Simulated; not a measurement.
# Ge wire along [111], 24 atoms a period, H-terminated: bands under strain

What gap, if any, does the Ge wire along [111], 24 atoms a period, H-terminated have, and how does it change under strain?

Calculated with an electronic-structure code; DFT PBE, plane waves, PAW; relaxation of a wire's period, in the first sound run; inputs show where later runs differ.

## 1. Starting point

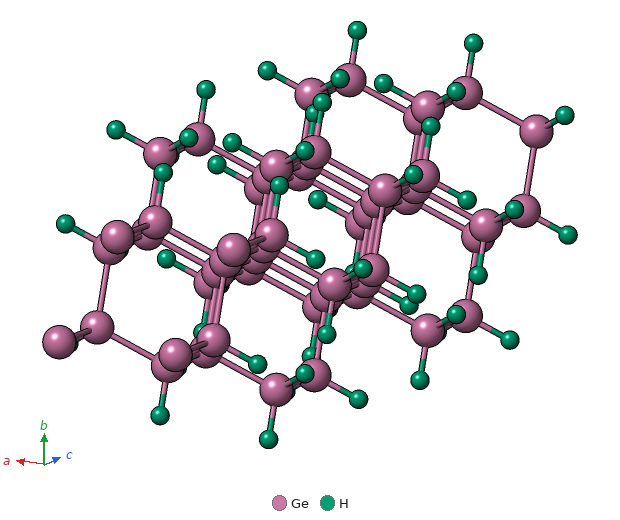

Start, viewed at a slant to the c axis; germanium pink, hydrogen teal. 1×1×2 cells are drawn. Some periodic images of atoms are drawn too.

The cell holds 50 atoms: 24 Ge and 26 H. Its edges and angles: a = 15.457 Å, b = 16.796 Å, c = 9.977 Å, α = 90.0°, β = 90.0°, γ = 90.0°. Vacuum lies along a and b. The structure's axis is c.

## 2. Relaxation of atoms and period

Band widths follow the bond lengths, so the wire is relaxed first. The atoms and the third cell vector are free; the box across stays fixed as vacuum. A Fermi-Dirac smearing is set since the result may be a metal. The pressure printed is a third of the stress's trace over the whole box, vacuum included; only the stress along the axis is relaxed.

The input, input.yaml:

```yaml
crystal:
  lattice:
    - [15.457, 0.0, 0.0]
    - [0.0, 16.796, 0.0]
    - [0.0, 0.0, 9.9766126516]
  atoms:
    - { symbol: Ge, position: [0.302370102, 0.640006995, 0.0] }
    - { symbol: Ge, position: [0.434120605, 0.43000073, 0.0] }
    - { symbol: Ge, position: [0.565871109, 0.640006995, 0.0] }
    - { symbol: Ge, position: [0.302370102, 0.640006995, 0.25] }
    - { symbol: Ge, position: [0.434120605, 0.43000073, 0.25] }
    - { symbol: Ge, position: [0.565871109, 0.640006995, 0.25] }
    - { symbol: Ge, position: [0.697621612, 0.43000073, 0.25] }
    - { symbol: H, position: [0.565871109, 0.272431238, 0.281211434] }
    - { symbol: H, position: [0.78002665, 0.613788608, 0.281211434] }
    - { symbol: H, position: [0.219965064, 0.596223293, 0.302121899] }
    - { symbol: H, position: [0.302370102, 0.727574398, 0.302121899] }
    - { symbol: H, position: [0.351715568, 0.386217028, 0.302121899] }
    - { symbol: H, position: [0.565871109, 0.727574398, 0.302121899] }
    - { symbol: H, position: [0.78002665, 0.386217028, 0.302121899] }
    - { symbol: Ge, position: [0.434120605, 0.570004907, 0.333333333] }
    - { symbol: Ge, position: [0.565871109, 0.359998641, 0.333333333] }
    - { symbol: Ge, position: [0.697621612, 0.570004907, 0.333333333] }
    - { symbol: Ge, position: [0.434120605, 0.570004907, 0.583333333] }
    - { symbol: Ge, position: [0.565871109, 0.359998641, 0.583333333] }
    - { symbol: Ge, position: [0.697621612, 0.570004907, 0.583333333] }
    - { symbol: H, position: [0.219965064, 0.54378652, 0.614544767] }
    - { symbol: H, position: [0.302370102, 0.412435415, 0.614544767] }
    - { symbol: H, position: [0.351715568, 0.333780255, 0.614544767] }
    - { symbol: H, position: [0.351715568, 0.753792785, 0.614544767] }
    - { symbol: H, position: [0.434120605, 0.20242915, 0.614544767] }
    - { symbol: H, position: [0.516525643, 0.753792785, 0.614544767] }
    - { symbol: H, position: [0.615216574, 0.753792785, 0.614544767] }
    - { symbol: H, position: [0.78002665, 0.753792785, 0.614544767] }
    - { symbol: H, position: [0.648276146, 0.31621494, 0.635455233] }
    - { symbol: H, position: [0.78002665, 0.526221205, 0.635455233] }
    - { symbol: Ge, position: [0.302370102, 0.500002818, 0.666666667] }
    - { symbol: Ge, position: [0.434120605, 0.289996553, 0.666666667] }
    - { symbol: Ge, position: [0.434120605, 0.710009083, 0.666666667] }
    - { symbol: Ge, position: [0.565871109, 0.500002818, 0.666666667] }
    - { symbol: Ge, position: [0.697621612, 0.710009083, 0.666666667] }
    - { symbol: Ge, position: [0.302370102, 0.500002818, 0.916666667] }
    - { symbol: Ge, position: [0.434120605, 0.289996553, 0.916666667] }
    - { symbol: Ge, position: [0.434120605, 0.710009083, 0.916666667] }
    - { symbol: Ge, position: [0.565871109, 0.500002818, 0.916666667] }
    - { symbol: Ge, position: [0.697621612, 0.710009083, 0.916666667] }
    - { symbol: H, position: [0.219965064, 0.683790697, 0.947878101] }
    - { symbol: H, position: [0.697621612, 0.342433327, 0.947878101] }
    - { symbol: H, position: [0.78002665, 0.473784431, 0.947878101] }
    - { symbol: H, position: [0.219965064, 0.456219117, 0.968788566] }
    - { symbol: H, position: [0.351715568, 0.246212851, 0.968788566] }
    - { symbol: H, position: [0.434120605, 0.797576487, 0.968788566] }
    - { symbol: H, position: [0.516525643, 0.246212851, 0.968788566] }
    - { symbol: H, position: [0.697621612, 0.797576487, 0.968788566] }
    - { symbol: H, position: [0.78002665, 0.666225382, 0.968788566] }
    - { symbol: Ge, position: [0.697621612, 0.43000073, 0.0] }
kpoints:
  mp_grid: { grid: [1, 1, 9] }
scf:
  occupations: { method: fermi_dirac, width: 0.05 }
hamiltonian:
  xc: pbe
relax:
  cell: { fix: [a, b, alpha, beta, gamma] }
  max_steps: 45
  f_tol: 0.03
```

On the command line:

```bash
$ dft run input.yaml --threads 4 --pin off --max-ram 16384MiB --backend cpu --events-out ev --progress --plain --runs-dir out
```

Numbers of over 12 decimals in the logs are rounded to 6 here.

Log:

```text
Engine: dft, aarch64-unknown-linux-gnu
Pseudopotentials: kind: paw
Pseudopotential: Ge, paw, valence charge 14, recommended cutoff 420 eV (normal), Ge.paw
Pseudopotential: H, paw, valence charge 1, recommended cutoff 420 eV (normal), H.paw
Functional definition: PBE
  parameter kappa = 0.804
  parameter beta = 0.066725
  exchange = pbe_x(kappa = kappa, mu = beta*pi^2/3)
  correlation = pbe_c(beta = beta)
Crystal: 50 atoms, lattice volume = 2590.086 Å³
Basis set: ecut = 420 eV, 50631 PW (Γ), exchange–correlation on 216×240×144 points (8 copies of the dense FFT grid, shifted against one another)
Bands: 231, of which v1, the nominal top of the filled ones, is band 181 counted from 1 (180 counted from 0)
Symmetry: 1 space group operations
Space group: P1 (ITA 1), of the structure as read, at distance tolerance 1.4e-4 Å
k-points: 5 of 9 (time reversal used)
Non-local potential: Ge, projectors of the file, l = 0: 2, l = 1: 2, l = 2: 3, l = 3: 1
Non-local potential: H, projectors of the file, l = 0: 2, l = 1: 1
PAW form: soft (Blöchl's): semilocal exchange-correlation on the pseudo side does not see the compensation charge
PAW one-centre angular grid: Ge, 590 points (default); XC on 64 Gauss nodes
PAW one-centre angular grid: H, 110 points (default); XC on 64 Gauss nodes
Initial density: superposition of atomic densities (neutral atoms: chi_scale 0, normalization atom), corrected by the library's trained network
Initial wavefunctions: pseudopotential atomic-orbital guess
Functional: x = pbe(κ = 0.804, μ = 0.219515), c = pbe(β = 0.066725)
SCF iter   1: F=—  HF=-103486.139085 eV  |F-HF|=—  |Δ(HF+E_count)|=         —  Δρ=1.19e-3  dr2=5.93e-2  ethr=1.77e-3  ⟨swp⟩=6.6  Hψ=4726  notcnv=0  defer=54
preconditioner: auto → Resta (q_TF=auto, 1.965 Å⁻¹)  ε∞=1.4  [insulator: Δε(μ)=2.392 eV  Ē_g=21.590 eV  σ=0.050 eV  W_gap=1.00  n_scr=320 (ndim 8)  ℏωp=13.9 eV  f_vac=0.663  D(μ)=0.00/eV (n_scr^D=0)  ε∞_Penn≈1.4  vacuum switching on, ρ_ref=3.4e-2 e/Å³]
SCF iter   2: F=—  HF=-103486.147707 eV  |F-HF|=—  |Δ(HF+E_count)|=   8.62e-3  Δρ=5.32e-4  dr2=1.38e-2  ethr=1.64e-5  ⟨swp⟩=2.0  Hψ=2274  notcnv=0  defer=209
SCF iter   3: F=—  HF=-103486.152808 eV  |F-HF|=—  |Δ(HF+E_count)|=   5.10e-3  Δρ=2.61e-4  dr2=4.41e-3  ethr=3.80e-6  ⟨swp⟩=2.0  Hψ=1849  notcnv=0  defer=209
SCF iter   4: F=—  HF=-103486.154806 eV  |F-HF|=—  |Δ(HF+E_count)|=   2.00e-3  Δρ=1.00e-4  dr2=6.61e-4  ethr=1.22e-6  ⟨swp⟩=2.0  Hψ=1249  notcnv=0  defer=209
SCF iter   5: F=—  HF=-103486.154729 eV  |F-HF|=—  |Δ(HF+E_count)|=   7.72e-5  Δρ=4.25e-5  dr2=7.68e-5  ethr=1.83e-7  ⟨swp⟩=2.0  Hψ=1849  notcnv=0  defer=209
SCF iter   6: F=—  HF=-103486.155340 eV  |F-HF|=—  |Δ(HF+E_count)|=   6.10e-4  Δρ=1.34e-5  dr2=1.22e-5  ethr=2.12e-8  ⟨swp⟩=2.0  Hψ=1928  notcnv=0  defer=211
SCF iter   7: F=—  HF=-103486.155339 eV  |F-HF|=—  |Δ(HF+E_count)|=   8.44e-8  Δρ=6.23e-6  dr2=1.60e-6  ethr=3.36e-9  ⟨swp⟩=2.8  Hψ=1841  notcnv=0  defer=211
SCF iter   8: F=—  HF=-103486.155341 eV  |F-HF|=—  |Δ(HF+E_count)|=   1.28e-6  Δρ=2.48e-6  dr2=3.81e-7  ethr=4.42e-10  ⟨swp⟩=2.0  Hψ=1249  notcnv=0  defer=211
SCF iter   9: F=-103486.155341 eV  HF=-103486.155341 eV  |F-HF|=4.30e-8  |Δ(HF+E_count)|=   2.36e-7  Δρ=8.86e-7  dr2=3.38e-8  ethr=2.76e-11  ⟨swp⟩=4.0  Hψ=3281  notcnv=0
SCF 1 converged in 9 iterations: F = -103486.155341 eV  dr2 = 3.38e-8
  greatest PAW one-centre occupation: 0.998 electrons in one spin orbital (limit 2), on the Ge atom at site 32 (counted from 0), in its partial waves of l = 2
relax step   1: F+E_penalty+E_count = -103486.15534102 eV  Δ(F+E_penalty+E_count) = +0.000e0 eV  max|allowed force component| = 4.674e-1 eV/Å  Δτ_max = 0.0000 Å  P = -0.450 GPa  Ω = 2590.086 Å³  fix = [a, b, alpha, beta, gamma]  reactions: a -0.423, b -0.477 GPa; alpha -0.005, beta +0.009, gamma +0.049 GPa/rad  (9 SCF iters, dr2 threshold 1.00e-7 eV, accepted)
Crystal: 50 atoms, lattice volume = 2584.574 Å³
Basis set: ecut = 420 eV, 50571 PW (Γ), exchange–correlation on 216×240×144 points (8 copies of the dense FFT grid, shifted against one another)
Initial density: handed on by an earlier stage of this run
Initial wavefunctions: those handed on with the density
iter 1 solved again at ethr=1.39e-4 eV; its pass at ethr=3.10e-3 eV (dr2=5.04e-1 eV) is discarded
SCF iter   1: F=—  HF=-103486.594241 eV  |F-HF|=—  |Δ(HF+E_count)|=         —  Δρ=5.94e-3  dr2=5.16e-1  ethr=1.39e-4  ⟨swp⟩=6.6  Hψ=4801  notcnv=0  defer=1
preconditioner: auto → Resta (q_TF=auto, 1.966 Å⁻¹)  ε∞=1.4  [insulator: Δε(μ)=2.402 eV  Ē_g=21.720 eV  σ=0.050 eV  W_gap=1.00  n_scr=320 (ndim 8)  ℏωp=13.9 eV  f_vac=0.662  D(μ)=0.00/eV (n_scr^D=0)  ε∞_Penn≈1.4  vacuum switching on, ρ_ref=3.4e-2 e/Å³]
SCF iter   2: F=—  HF=-103486.516748 eV  |F-HF|=—  |Δ(HF+E_count)|=   7.75e-2  Δρ=2.79e-3  dr2=1.07e-1  ethr=1.39e-4  ⟨swp⟩=3.2  Hψ=1677  notcnv=0  defer=43
SCF iter   3: F=—  HF=-103486.518627 eV  |F-HF|=—  |Δ(HF+E_count)|=   1.88e-3  Δρ=7.22e-4  dr2=5.35e-2  ethr=2.95e-5  ⟨swp⟩=4.4  Hψ=1798  notcnv=0  defer=43
SCF iter   4: F=—  HF=-103486.506373 eV  |F-HF|=—  |Δ(HF+E_count)|=   1.23e-2  Δρ=1.77e-4  dr2=1.52e-3  ethr=1.48e-5  ⟨swp⟩=2.2  Hψ=1468  notcnv=0  defer=74
SCF iter   5: F=—  HF=-103486.506833 eV  |F-HF|=—  |Δ(HF+E_count)|=   4.59e-4  Δρ=7.12e-5  dr2=1.86e-4  ethr=4.21e-7  ⟨swp⟩=2.0  Hψ=2000  notcnv=0  defer=74
SCF iter   6: F=—  HF=-103486.506864 eV  |F-HF|=—  |Δ(HF+E_count)|=   3.15e-5  Δρ=2.44e-5  dr2=2.69e-5  ethr=5.14e-8  ⟨swp⟩=2.0  Hψ=1176  notcnv=0  defer=74
SCF iter   7: F=-103486.506868 eV  HF=-103486.506869 eV  |F-HF|=6.24e-7  |Δ(HF+E_count)|=   4.34e-6  Δρ=7.72e-6  dr2=2.60e-6  ethr=1.38e-9  ⟨swp⟩=4.0  Hψ=3290  notcnv=0
SCF 2 converged in 7 iterations: F = -103486.506868 eV  dr2 = 2.60e-6
relax step   2: F+E_penalty+E_count = -103486.50686790 eV  Δ(F+E_penalty+E_count) = -3.515e-1 eV  max|allowed force component| = 3.396e-1 eV/Å  Δτ_max = 0.1947 Å  P = -0.105 GPa  Ω = 2584.574 Å³  energy of the carried Pulay correction = +8.612e-4 eV  fix = [a, b, alpha, beta, gamma]  reactions: a -0.104, b -0.120 GPa; alpha -0.002, beta +0.003, gamma +0.016 GPa/rad  (7 SCF iters, dr2 threshold 5.00e-6 eV, accepted)
Crystal: 50 atoms, lattice volume = 2579.682 Å³
Basis set: ecut = 420 eV, 50455 PW (Γ), exchange–correlation on 216×240×144 points (8 copies of the dense FFT grid, shifted against one another)
iter 1 solved again at ethr=1.51e-5 eV; its pass at ethr=3.10e-3 eV (dr2=5.48e-2 eV) is discarded
SCF iter   1: F=—  HF=-103486.606690 eV  |F-HF|=—  |Δ(HF+E_count)|=         —  Δρ=1.86e-3  dr2=6.21e-2  ethr=1.51e-5  ⟨swp⟩=4.6  Hψ=4238  notcnv=0  defer=1
[...]
SCF converged after 6 iterations
Free energy (F): -103486.696435 eV
Harris-Foulkes:  -103486.696435 eV  (|F-HF|=4.07e-10)
Internal energy: -103486.696435 eV  (E = F + TS)
E sigma→0 (E₀):  -103486.696435 eV
Fermi energy:    -1.133698 eV
--- Per-component energies (eV) ---
  E_band       = -7055.423692
  E_kinetic    = 3003.402469
  E_local      = -197545.567394  (includes V_loc(G=0)·N_el)
  E_nonlocal   = 10104.990831
  E_hartree    = 93389.832630
  E_xc         = -2029.997469
  E_vxc        = -1828.888564  (∫ρ·V_xc dr)
  E_paw        = -48513.236376  (= ΣΔE_a)
  E_vpaw       = -7569.000475  (= ΣTr[D̂ρ^β])
  E_aug_tail   = -0.025602  (compensation charges beyond the density's cutoff)
  E_ewald      = 38103.904476
  E_smearing   = -0.000000  (= −TS)
  E_closure    = 0.000000  (closes the sum)
  Σ components = -103486.696435   (vs F -103486.696435, Δ=0.00e0)
--- Forces (eV/Å), atoms counted from 1 ---
  atom   1  Ge    -0.00438305     0.00270427    -0.01533944
  atom   2  Ge    -0.00762738    -0.00001341     0.00309430
  atom   3  Ge    -0.00380984     0.00674773     0.00303848
  atom   4  Ge     0.00490168    -0.00296385     0.00414549
  atom   5  Ge     0.00451487     0.00037682    -0.00352647
  atom   6  Ge     0.00198499    -0.00414661    -0.00354470
  atom   7  Ge    -0.00048061     0.00035563     0.00073316
  atom   8  H     -0.00030171    -0.00222405    -0.00043203
  atom   9  H      0.00176968     0.00131202    -0.00037728
  atom  10  H     -0.00117378     0.00020373    -0.00214515
  atom  11  H     -0.00074194     0.00092257    -0.00215748
  atom  12  H      0.00087342     0.00070225     0.00110784
  atom  13  H     -0.00023506    -0.00110865     0.00113750
  atom  14  H      0.00088597    -0.00056226     0.00008210
  atom  15  Ge     0.00430703    -0.00236155     0.00461342
  atom  16  Ge    -0.00149842     0.00098792     0.00509394
  atom  17  Ge    -0.00167329     0.00085972     0.00503517
  atom  18  Ge     0.00178923    -0.00108104     0.00392258
  atom  19  Ge    -0.00214575     0.00186504     0.00372363
  atom  20  Ge    -0.00261838     0.00095568     0.00369438
  atom  21  H     -0.00014651    -0.00824784    -0.00120495
  atom  22  H      0.00361471     0.01546504     0.00509712
  atom  23  H      0.00072802    -0.00650041    -0.00114565
  atom  24  H      0.00690518     0.00427162    -0.00133508
  atom  25  H     -0.00276473    -0.00591503    -0.00266969
  atom  26  H     -0.01153021    -0.01077390     0.00496692
  atom  27  H      0.00593564     0.00264833    -0.00116439
  atom  28  H      0.00378692     0.00531853    -0.00272117
  atom  29  H     -0.00139706    -0.00208115     0.00071504
  atom  30  H      0.00108494     0.00223102     0.00075974
  atom  31  Ge    -0.00211630     0.00465111     0.00200612
  atom  32  Ge     0.00280903     0.00858313     0.00309473
  atom  33  Ge    -0.00501517    -0.00056794     0.00222907
  atom  34  Ge    -0.00143616     0.00087539    -0.01246922
  atom  35  Ge    -0.00603801    -0.00665067     0.00315587
  atom  36  Ge     0.00512324    -0.00140167     0.00004633
  atom  37  Ge     0.00150989     0.00086420    -0.00354843
  atom  38  Ge     0.00391900    -0.00400750     0.00014560
  atom  39  Ge     0.00202766    -0.00106867    -0.00261392
  atom  40  Ge     0.00004404    -0.00182115    -0.00344148
  atom  41  H     -0.00177540     0.00090862    -0.00000766
  atom  42  H     -0.00033296    -0.00155675    -0.00131847
  atom  43  H      0.00114646     0.00106866    -0.00130730
  atom  44  H      0.00112129     0.00071855     0.00043845
  atom  45  H      0.00025126     0.00121101    -0.00046178
  atom  46  H     -0.00013412    -0.00127039     0.00042780
  atom  47  H     -0.00088069     0.00017520    -0.00076813
  atom  48  H     -0.00096117    -0.00086358    -0.00047475
  atom  49  H     -0.00055639     0.00068708    -0.00084050
  atom  50  Ge     0.00074133    -0.00048366     0.00251158
  max |Σ_I F_I| component: 1.38e-6 eV/Å
--- Stress (GPa, compression-positive) ---
       -0.003364      -0.000873       0.001741
       -0.000873      -0.002498      -0.000973
        0.001741      -0.000973      -0.003698
  P = ⅓ Tr σ = -0.0032 GPa (-0.032 kbar)
--- Relaxed structure (9 steps of the walk, 9 accepted, 1 SCFs on fresh bases) ---
  F+E_penalty+E_count = -103486.69643544 eV   max|allowed force component| = 1.547e-2 eV/Å   (the final SCF, on the basis selected at the relaxed cell)
  cell:  # Å, volume = 2580.8870 Å³
    - [15.457, 0, 0]
    - [0, 16.796, 0]
    - [0, 0, 9.941180]
  atoms:
    - { symbol: Ge, position: [0.303237, 0.639546, -5.560009610017865e-6] }
    - { symbol: Ge, position: [0.431865, 0.431948, -0.00304625] }
    - { symbol: Ge, position: [0.562921, 0.640834, -0.00304635] }
    - { symbol: Ge, position: [0.301483, 0.640474, 0.246072] }
    - { symbol: Ge, position: [0.433068, 0.433835, 0.245990] }
    - { symbol: Ge, position: [0.561742, 0.638931, 0.245991] }
    - { symbol: Ge, position: [0.691098, 0.433466, 0.246003] }
    - { symbol: H, position: [0.561890, 0.277870, 0.280576] }
    - { symbol: H, position: [0.772922, 0.614245, 0.280561] }
    - { symbol: H, position: [0.219114, 0.598393, 0.298816] }
    - { symbol: H, position: [0.299879, 0.727158, 0.298821] }
    - { symbol: H, position: [0.350782, 0.390057, 0.297482] }
    - { symbol: H, position: [0.561802, 0.726401, 0.297482] }
    - { symbol: H, position: [0.773006, 0.389942, 0.298958] }
    - { symbol: Ge, position: [0.430713, 0.571817, 0.330890] }
    - { symbol: Ge, position: [0.562173, 0.365210, 0.332376] }
    - { symbol: Ge, position: [0.690876, 0.570346, 0.332377] }
    - { symbol: Ge, position: [0.430455, 0.571950, 0.580431] }
    - { symbol: Ge, position: [0.565025, 0.364612, 0.580127] }
    - { symbol: Ge, position: [0.692863, 0.568381, 0.580130] }
    - { symbol: H, position: [0.219487, 0.558575, 0.623506] }
    - { symbol: H, position: [0.286755, 0.423758, 0.606693] }
    - { symbol: H, position: [0.365297, 0.298370, 0.607593] }
    - { symbol: H, position: [0.337525, 0.746755, 0.623553] }
    - { symbol: H, position: [0.474483, 0.190910, 0.641526] }
    - { symbol: H, position: [0.498020, 0.760585, 0.606677] }
    - { symbol: H, position: [0.655259, 0.760662, 0.607617] }
    - { symbol: H, position: [0.811003, 0.727446, 0.641458] }
    - { symbol: H, position: [0.653803, 0.329731, 0.624301] }
    - { symbol: H, position: [0.770080, 0.515071, 0.624317] }
    - { symbol: Ge, position: [0.298520, 0.507999, 0.666972] }
    - { symbol: Ge, position: [0.452568, 0.278572, 0.675376] }
    - { symbol: Ge, position: [0.424651, 0.709071, 0.666976] }
    - { symbol: Ge, position: [0.560740, 0.502733, 0.665026] }
    - { symbol: Ge, position: [0.717576, 0.701036, 0.675359] }
    - { symbol: Ge, position: [0.302800, 0.502555, 0.913756] }
    - { symbol: Ge, position: [0.437001, 0.292869, 0.919202] }
    - { symbol: Ge, position: [0.431939, 0.708386, 0.913755] }
    - { symbol: Ge, position: [0.562006, 0.502060, 0.914412] }
    - { symbol: Ge, position: [0.696372, 0.706280, 0.919194] }
    - { symbol: H, position: [0.221601, 0.682938, 0.945267] }
    - { symbol: H, position: [0.693317, 0.346551, 0.946252] }
    - { symbol: H, position: [0.774003, 0.475174, 0.946261] }
    - { symbol: H, position: [0.220709, 0.459049, 0.966476] }
    - { symbol: H, position: [0.354785, 0.248443, 0.967034] }
    - { symbol: H, position: [0.431829, 0.795565, 0.966464] }
    - { symbol: H, position: [0.515298, 0.252195, 0.987580] }
    - { symbol: H, position: [0.697084, 0.794014, 0.967049] }
    - { symbol: H, position: [0.773797, 0.664201, 0.987553] }
    - { symbol: Ge, position: [0.691571, 0.433220, -0.000854753] }
```

Run time: 16 min. Hardware: 4 threads of Arm Neoverse V1, shared host; peak memory 9.3 GiB.

(Continued in part 2 of 4.)

[Logs are printed without paths, hosts, clocks, repeated set-up lines and the standing remarks that a program may print on its own settings, such as how far it seeks lower states.]

[Hosts, paths, dates, database ids (printed as entryN), source tags and the programs' standing remarks are cut or masked in the printed files.]
